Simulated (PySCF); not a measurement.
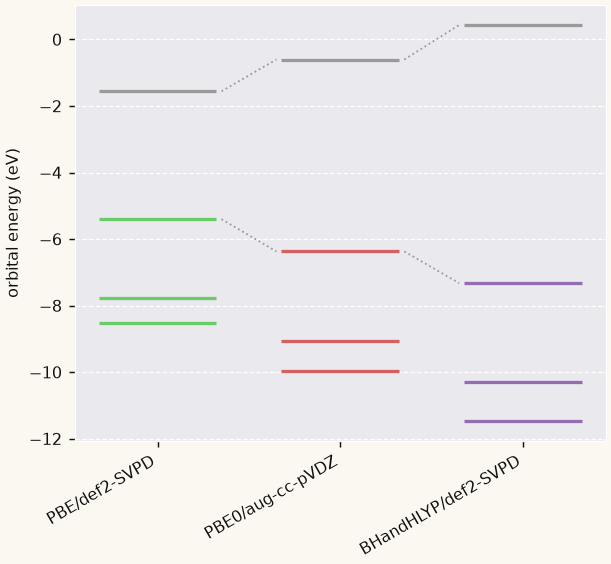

Frontier orbital energies of C₅H₇F, SMILES C/C=C/C=C/F at one geometry, PySCF, at a PBE0-D3(BJ)/def2-SVP geometry (no frequency check). Empty levels are grey, levels within 0.1 eV stand side by side; all columns show the same few orbitals around the gap. Dotted lines join the HOMOs and the LUMOs.

How do the frontier levels move from column to column?

The separation grows from 3.85 eV (PBE/def2-SVPD) to 7.76 eV (BHandHLYP/def2-SVPD).

```
              level  HOMO (eV)  LUMO (eV)  separation (eV)
      PBE/def2-SVPD      −5.40      −1.56             3.85
   PBE0/aug-cc-pVDZ      −6.37      −0.60             5.77
BHandHLYP/def2-SVPD      −7.33       0.44             7.76
```

Limits of at least one run: empty levels above zero depend strongly on the basis; one conformer of a flexible molecule.

Wall-clock times with 13 atoms in the input: TDDFT PBE0/aug-cc-pVDZ, 41 s; TDDFT BHandHLYP/def2-SVPD, 53 s; TDDFT PBE/def2-SVPD, 1.9 min. They ran on one thread of Arm Neoverse N1. This isn't a like-for-like benchmark. The hosts were shared with other jobs, which can slow a run.
